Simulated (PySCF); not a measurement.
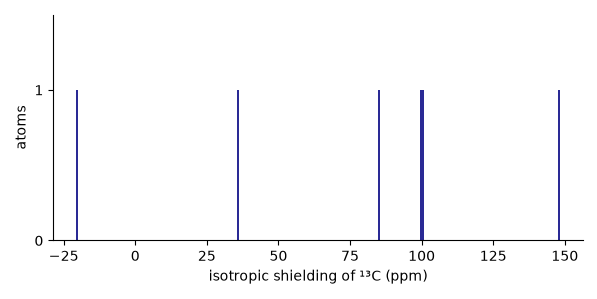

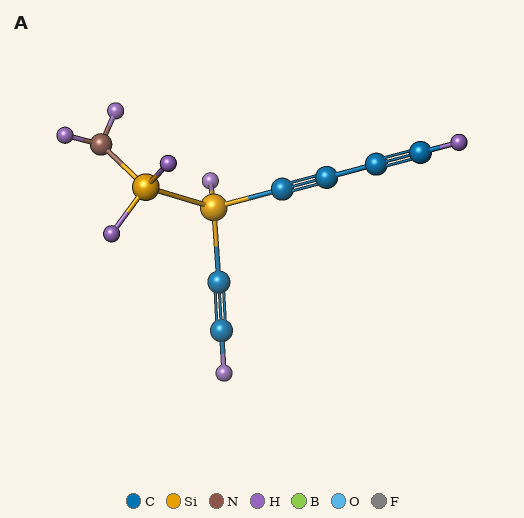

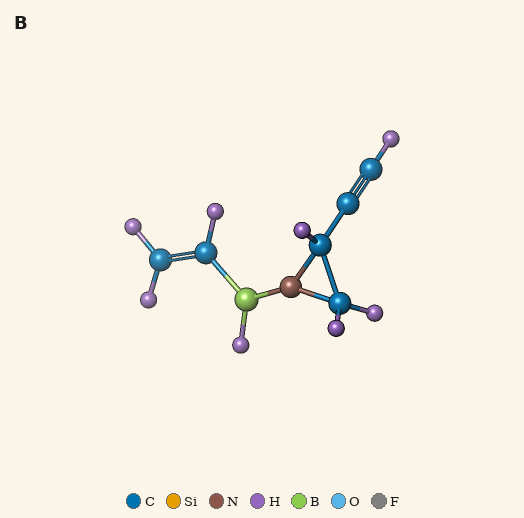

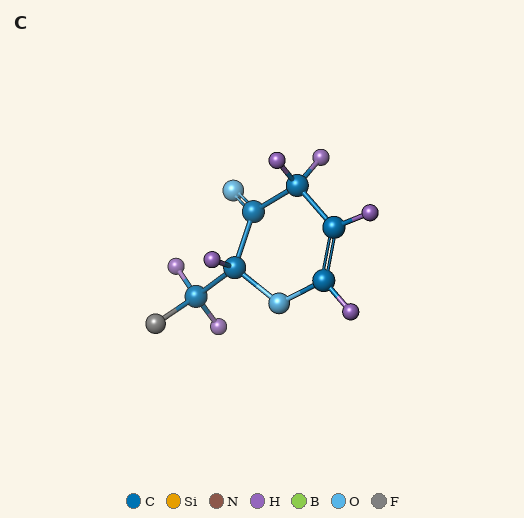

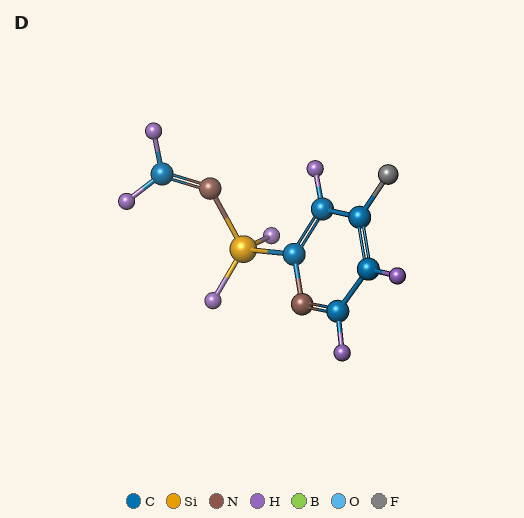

The sticks are computed shieldings of one of the molecules, for one fixed geometry (GFN2-xTB) with near-equal lines merged to their mean. Low shielding means a high chemical shift. Method: GIAO PBE0/pcSseg-1 NMR shielding, non-relativistic, gas phase (PySCF 2.14.0).

Which molecule gives this pattern?

C, `O=C1CC=CO[C@@H]1CF`. Its 6 C atoms give lines at −20.3, 35.8, 85.1, 99.8, 100.4, 147.9 ppm.

The geometry is semi-empirical. Around B, Si such bond lengths and angles can be off by a tenth of an ångström or more and by several degrees, and values that hang on the shape move with them.

Time and hardware: 4 timed runs behind this (PBE0/pcSseg-1 NMR shielding; inputs of 16 to 17 atoms) took 41 to 73 s of wall time each, on one thread of Arm Neoverse N1. The hosts were shared with other jobs, which can slow a run.
